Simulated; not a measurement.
# Bond angles in 65SiO₂–25Li₂O–10Al₂O₃ (mol %) glass

A 65SiO₂–25Li₂O–10Al₂O₃ (mol %) glass at 2.45 g/cm³. 128 atoms were melted at 4000 K with the pair potential of Pedone and co-workers (2006) and cooled to 300 K at 100 K/ps. After that cell and atoms were relaxed with r²SCAN.

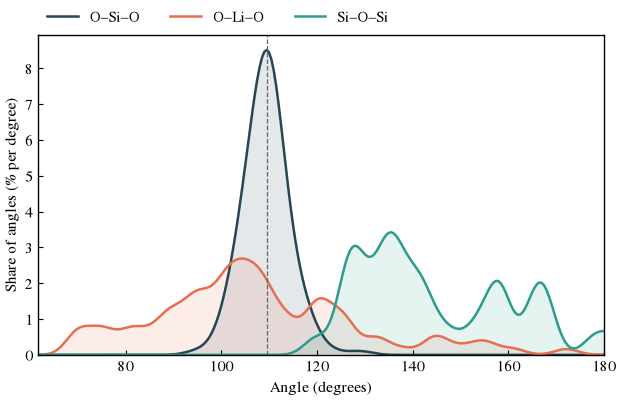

The O–Si–O angles average 109.4° with a standard deviation of 4.7°; every Si atom has four neighbours, and a regular tetrahedron has 109.5° (dashed). The O–Li–O angles average 107.3° with a standard deviation of 21.3°; 11 of the 20 Li atoms have four neighbours, 8 three and 1 five, counted to 2.5 Å. The Si–O–Si angles average 143.9° with a standard deviation of 15.2°. The curves are smoothed by 2.5°.

Unless a measurement is named, the values are calculated.

Cost of the run (cell relaxation, r2SCAN, Li10Al4Si13O37, 128 atoms, k-mesh 1×1×1, cutoff 500 eV): 18 min of wall time on 4 threads of Arm Neoverse V1, shared host.
